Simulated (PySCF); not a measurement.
GaHSCl: GW calculation

GaHSCl, multiplicity 2, computed with G0W0 (r2SCAN)/STO-3G, UKS (PySCF 2.14.0).

The geometry comes from this level: PBE0-D4/def2-TZVP.

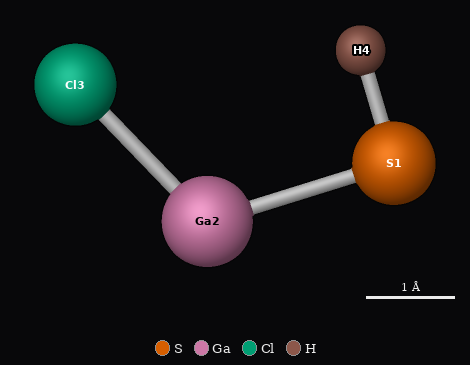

Fig. 1: The structure (ball-and-stick view, seen on its broad side; atoms are numbered from 1 in the order of the input). Sticks mark near contacts. Bond lengths as drawn: Cl–Ga 2.17 Å, Ga–S 2.23 Å and H–S 1.35 Å.

## Results in brief

| quantity | value |
| --- | --- |
| outcome | converged |
| total energy | −2751.930813 hartree |
| basis functions | 37 |
| ⟨S²⟩ | 0.755 |
| dipole moment | 2.72 D |
| hardware | 1 thread of Intel Xeon @ 2.50GHz (Skylake/Cascade Lake), 64 GiB of memory available, shared host |
| wall time | 21 s |
| peak memory | 0.28 GiB |

## Input (input.py)
```python
# [SH][Ga][Cl]
from pyscf import gto, dft
from pyscf.gw.ugw_ac import UGWAC

mol = gto.Mole()
mol.atom = [
    ('S', (-1.045400, 0.685400, -0.952900)),
    ('Ga', (0.031200, -1.171000, -0.334800)),
    ('Cl', (1.459900, -0.975000, 1.287000)),
    ('H', (-0.390100, 1.400400, -0.019500)),
]
mol.spin = 1
mol.max_memory = 1860
mol.charge = 0
mol.verbose = 3
mol.basis = 'sto-3g'
mol.build()

myscf = dft.UKS(mol)
myscf.xc = 'r2scan'
myscf.grids.level = 4
myscf.conv_tol = 1e-10
myscf.kernel()
if not myscf.converged:
    myscf = myscf.newton().run(myscf.mo_coeff, myscf.mo_occ)

e_final = myscf.e_tot
print(f'total energy: {e_final:.8f} hartree')

nocc = mol.nelec[0]
orbs = list(range(max(0, nocc - 2), min(mol.nao, nocc + 2)))
mygw = UGWAC(myscf)
mygw.orbs = orbs
mygw.kernel()
for s in range(2):
    print('spin', s)
    for p in orbs:
        print('%4d %12.4f %12.4f' % (p + 1, myscf.mo_energy[s][p] * 27.211386, mygw.mo_energy[s][p] * 27.211386))
```

Launched with:
```bash
OMP_NUM_THREADS=1 python input.py
```

## Log
```
WARN: HOMO -0.448341642190395 >= LUMO -0.448341642190377

converged SCF energy = -2751.93081324073  <S^2> = 0.75487965  2S+1 = 2.0048737
total energy: -2751.93081324 hartree

WARN: GW QP energies may not be sorted from min to max

spin 0
  32      -4.0151      -5.5355
  33      -3.5829      -5.7537
  34      -0.8727       3.1352
  35       2.2475       6.8111
spin 1
  32      -2.8951      -4.0124
  33      -2.2079      -0.5387
  34      -0.6927       3.5056
  35       2.5135       7.3823
```
